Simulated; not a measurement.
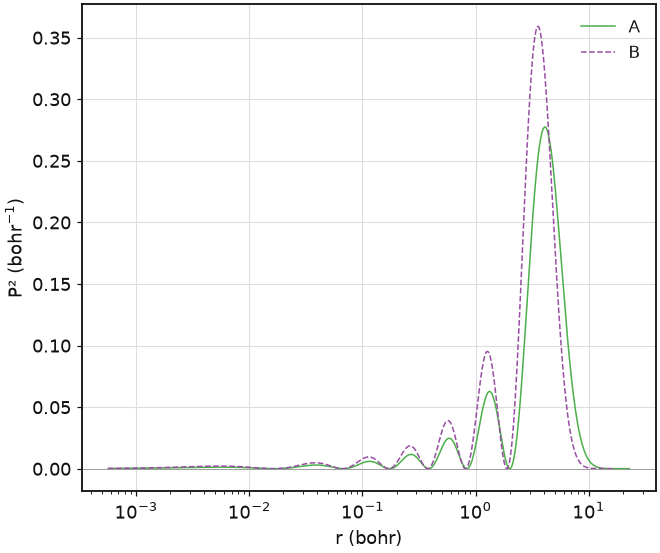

Two nuclei with the same 88 electrons, [Rn] 7s2, were computed: Ac⁺; Ra. All numbers are computed, not measured: scalar-relativistic Kohn-Sham, PBE, spin-unpolarised, spherical densities, finite nucleus (the in-house radial solver).

The plot shows P² of the 7s orbital in both runs (large components where relativistic).

Assign A and B.

A is Ra (⟨r⟩ = 4.74 bohr, eigenvalue −3.28 eV); B is Ac⁺ (⟨r⟩ = 3.94 bohr, eigenvalue −9.26 eV). The larger nuclear charge pulls the orbital in.

Timing: of two timed runs behind this, the shorter took 3 s of wall time and the longer 4.5 s, on one thread (processor not recorded).
